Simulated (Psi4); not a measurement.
Excited-state calculation of C4H6F8O3Ru (part 1 of 2)

The run: excited-state calculation of C4H6F8O3Ru, SMILES [OH2]->[Ru]12(<-[OH2])(<-[OH2])(<-[C](F)(F)=[C]->1(F)F)<-[C](F)(F)=[C]->2(F)F. Method and program: TDA (BHandH)/def2-SVP, RKS, core potentials def2 (Psi4 1.11).

The geometry comes from this level: GFN2-xTB.

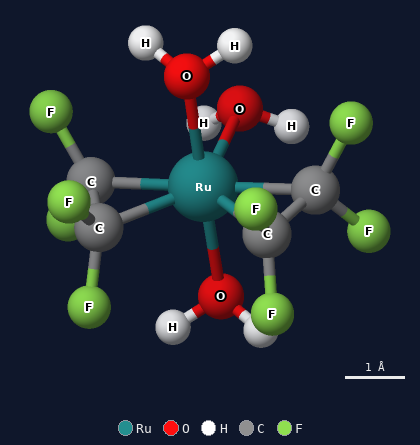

The structure as given in the input (ball-and-stick view, seen at a tilt). Sticks mark near contacts.

**Input (c4h6f8o3ru.in)**
```
memory 3.3 GB

molecule system {
  0 1
  Ru    -0.01496663     0.15183949    -0.06090587
  O      0.37584763    -3.68836745    -1.88696712
  H     -0.98836456    -4.80443970    -1.38828730
  H      1.93691259    -4.50695901    -1.38949672
  O     -0.40128334     3.97734437     1.59479657
  H     -1.98128336     4.79158956     1.16448703
  H      0.97267983     5.09630790     1.14250952
  O     -0.16529434     2.01497717    -4.19504082
  H     -1.55350605     1.20783735    -5.05433708
  H      1.36685780     1.49611507    -5.03194383
  C      2.87487815    -0.63502357     2.25289369
  F      3.37287767    -3.13926973     2.57686834
  F      3.05825717     0.57045163     4.47666670
  C      3.72262818     0.54176558    -0.04040234
  F      5.15800746    -0.87885493    -1.66732426
  F      4.76184527     2.90464133     0.10831910
  C     -2.72717715    -1.18650234     2.21390864
  F     -3.17175412    -0.04225428     4.43361874
  F     -2.73377230    -3.73997587     2.53461406
  C     -3.75707789    -0.19284655    -0.09172731
  F     -5.23754603     1.92315538     0.04350150
  F     -4.86876598    -1.86151251    -1.73577014
  units au
  symmetry c1
}

set {
  basis          def2-SVP
  reference      rks
  tdscf_states   8
  tdscf_tda      true
  tdscf_triplets only
}

e = energy('td-bhandh')
```

Hardware: 1 thread of Intel Xeon (Sapphire Rapids), 64 GiB of memory available, shared host.

Launch command:
```bash
psi4 c4h6f8o3ru.in c4h6f8o3ru.out -n 1
```

**What the program printed**
```
Psi4 1.11 release

   => Loading Basis Set <=

    Name: DEF2-SVP
    Role: ORBITAL
    Keyword: BASIS

    !!!  WARNING: ECP capability is in beta. Please check occupations closely.  !!!

         ---------------------------------------------------------
                                   SCF
                              RKS Reference
                        1 Threads,   3147 MiB Core
         ---------------------------------------------------------

  ==> Geometry <==

    Molecular point group: c1
    Full point group: C1

    Geometry (in Bohr), charge = 0, multiplicity = 1:

       Center              X                  Y                   Z               Mass
    ------------   -----------------  -----------------  -----------------  -----------------
         RU          -0.023333034184     0.272771347773    -0.532972363506   101.904344100000
         O            0.367481225816    -3.567435592227    -2.359033613506    15.994914619570
         H           -0.996730964184    -4.683507842227    -1.860353793506     1.007825032230
         H            1.928546185816    -4.386027152227    -1.861563213506     1.007825032230
         O           -0.409649744184     4.098276227773     1.122730076494    15.994914619570
         H           -1.989649764184     4.912521417773     0.692420536494     1.007825032230
         H            0.964313425816     5.217239757773     0.670443026494     1.007825032230
         O           -0.173660744184     2.135909027773    -4.667107313506    15.994914619570
         H           -1.561872454184     1.328769207773    -5.526403573506     1.007825032230
         H            1.358491395816     1.617046927773    -5.504010323506     1.007825032230
         C            2.866511745816    -0.514091712227     1.780827196494    12.000000000000
         F            3.364511265816    -3.018337872227     2.104801846494    18.998403162730
         F            3.049890765816     0.691383487773     4.004600206494    18.998403162730
         C            3.714261775816     0.662697437773    -0.512468833506    12.000000000000
         F            5.149641055816    -0.757923072227    -2.139390753506    18.998403162730
         F            4.753478865816     3.025573187773    -0.363747393506    18.998403162730
         C           -2.735543554184    -1.065570482227     1.741842146494    12.000000000000
         F           -3.180120524184     0.078677577773     3.961552246494    18.998403162730
         F           -2.742138704184    -3.619044012227     2.062547566494    18.998403162730
         C           -3.765444294184    -0.071914692227    -0.563793803506    12.000000000000
         F           -5.245912434184     2.044087237773    -0.428564993506    18.998403162730
         F           -4.877132384184    -1.740580652227    -2.207836633506    18.998403162730

  Running in c1 symmetry.

  Rotational constants: A =      0.02008  B =      0.01328  C =      0.01239 [cm^-1]
  Rotational constants: A =    601.84510  B =    398.21342  C =    371.54806 [MHz]
  Nuclear repulsion = 1669.213452365590683

  Charge       = 0
  Multiplicity = 1
  Electrons    = 142
  Nalpha       = 71
  Nbeta        = 71

  ==> Algorithm <==

  SCF Algorithm Type is DF.
  DIIS enabled.
  MOM disabled.
  Fractional occupation disabled.
  Guess Type is SAD.
  Energy threshold   = 1.00e-06
  Density threshold  = 1.00e-06
  Integral threshold = 1.00e-12

  ==> Primary Basis <==

  Basis Set: DEF2-SVP
    Blend: DEF2-SVP
    Number of shells: 119
    Number of basis functions: 271
    Number of Cartesian functions: 291
    Spherical Harmonics?: true
    Max angular momentum: 3

  Core potential: DEF2-SVP
    Number of shells: 4
    Number of ECP primitives: 14
    Number of ECP core electrons: 28
    Max angular momentum: 3

  ==> DFT Potential <==

   => LibXC <=

    Version 7.1.2

   => Composite Functional: BHANDH <=

    BHandH Hyb-GGA Exchange-Correlation Functional

    Defined through Gaussian implementation.

    Deriv               =              1
    GGA                 =           TRUE
    Meta                =          FALSE

    Exchange Hybrid     =           TRUE
    MP2 Hybrid          =          FALSE

   => Exchange Functionals <=

    0.5000   Slater exchange

   => Exact (HF) Exchange <=

    0.5000               HF

   => Correlation Functionals <=

    1.0000   Lee, Yang & Parr

   => LibXC Density Thresholds  <==

    XC_HYB_GGA_XC_BHANDH:  1.00E-15

   => Molecular Quadrature <=

    Radial Scheme          =       TREUTLER
    Pruning Scheme         =           NONE
    Nuclear Scheme         =       TREUTLER

    Blocking Scheme        =         OCTREE
    BS radius alpha        =              1
    Pruning alpha          =              1
    Radial Points          =             75
    Spherical Points       =            302
    Total Points           =         460122
    Total Blocks           =           3397
    Max Points             =            256
    Max Functions          =            235
    Weights Tolerance      =       1.00E-15

   => Loading Basis Set <=

    Name: (DEF2-SVP AUX)
    Role: JKFIT
    Keyword: DF_BASIS_SCF

  ==> Integral Setup <==

  DFHelper Memory: AOs need 0.738 GiB; user supplied 0.738 GiB.
  SCF_SUBTYPE=INCORE selected. In-core MEM_DF algorithm will be used.
  Using in-core AOs.

  ==> MemDFJK: Density-Fitted J/K Matrices <==

    J tasked:                   Yes
    K tasked:                   Yes
    wK tasked:                   No
    Memory [MiB]:               755
    Algorithm:                 Core
    Schwarz Cutoff:           1E-12
    Mask sparsity (%):      15.3511
    Fitting Condition:        1E-10

   => Auxiliary Basis Set <=

  Basis Set: (DEF2-SVP AUX)
    Blend: DEF2-UNIVERSAL-JKFIT
    Number of shells: 460
    Number of basis functions: 1510
    Number of Cartesian functions: 1883
    Spherical Harmonics?: true
    Max angular momentum: 6

  Cached 50.0% of DFT collocation blocks in 0.964 [GiB].

  Minimum eigenvalue in the overlap matrix is 6.2285780883E-04.
  Reciprocal condition number of the overlap matrix is 1.0433419942E-04.
    Using symmetric orthogonalization.

  ==> Pre-Iterations <==

  SCF Guess: Superposition of Atomic Densities via on-the-fly atomic UHF (no occupation information).

   -------------------------
    Irrep   Nso     Nmo
   -------------------------
     A        271     271
   -------------------------
    Total     271     271
   -------------------------

  ==> Iterations <==

                           Total Energy        Delta E     RMS |[F,P]|

   @DF-RKS iter SAD: -1266.33583124506617   -1.26634e+03   0.00000e+00
   @DF-RKS iter   1: -1266.84469888285389   -5.08868e-01   4.66624e-03 DIIS/ADIIS
   @DF-RKS iter   2: -1265.34942197036571    1.49528e+00   8.26130e-03 DIIS/ADIIS
   @DF-RKS iter   3: -1267.41093363205505   -2.06151e+00   1.52769e-03 DIIS/ADIIS
   @DF-RKS iter   4: -1267.47403468426501   -6.31011e-02   5.00629e-04 DIIS/ADIIS
   @DF-RKS iter   5: -1267.48257158318415   -8.53690e-03   1.17596e-04 DIIS/ADIIS
   @DF-RKS iter   6: -1267.48317103054751   -5.99447e-04   3.93094e-05 DIIS
   @DF-RKS iter   7: -1267.48327872310961   -1.07693e-04   1.81178e-05 DIIS
   @DF-RKS iter   8: -1267.48331139252718   -3.26694e-05   6.19169e-06 DIIS
   @DF-RKS iter   9: -1267.48331994994237   -8.55742e-06   3.28351e-06 DIIS
   @DF-RKS iter  10: -1267.48332334195197   -3.39201e-06   2.09573e-06 DIIS
   @DF-RKS iter  11: -1267.48332423870215   -8.96750e-07   9.55297e-07 DIIS
  Energy and wave function converged.

  ==> Post-Iterations <==

   Electrons on quadrature grid:
      Ntotal   =  141.9998540043 ; deviation = -1.460e-04

    Orbital Energies [Eh]
    ---------------------

    Doubly Occupied:

       1A    -25.204515     2A    -25.204440     3A    -25.203813
       4A    -25.203624     5A    -25.202495     6A    -25.202270
       7A    -25.197863     8A    -25.197748     9A    -19.657908
      10A    -19.655853    11A    -19.648913    12A    -10.656464
      13A    -10.656438    14A    -10.638026    15A    -10.637917
      16A     -3.230138    17A     -2.030393    18A     -2.010690
      19A     -2.009116    20A     -1.389980    21A     -1.388439
      22A     -1.372847    23A     -1.372302    24A     -1.328926
      25A     -1.328337    26A     -1.317717    27A     -1.317320
      28A     -1.188430    29A     -1.185524    30A     -1.183382
      31A     -0.878541    32A     -0.858320    33A     -0.718704
      34A     -0.717258    35A     -0.683282    36A     -0.679579
      37A     -0.670778    38A     -0.670652    39A     -0.654999
      40A     -0.653227    41A     -0.650887    42A     -0.627990
      43A     -0.611218    44A     -0.610146    45A     -0.598937
      46A     -0.584462    47A     -0.573774    48A     -0.563854
      49A     -0.543946    50A     -0.539622    51A     -0.539108
      52A     -0.536326    53A     -0.525706    54A     -0.525191
      55A     -0.520171    56A     -0.513821    57A     -0.508302
      58A     -0.505526    59A     -0.504547    60A     -0.499646
      61A     -0.490146    62A     -0.486719    63A     -0.471634
      64A     -0.464594    65A     -0.460707    66A     -0.356200
      67A     -0.348736    68A     -0.328817    69A     -0.311639
      70A     -0.300724    71A     -0.274610

    Virtual:
```

Cost: the Psi4 run behind this (22 atoms in its input) took 4.6 min (wall time) on one thread of Intel Xeon Platinum 8488C (Sapphire Rapids). The machine was shared with other jobs.
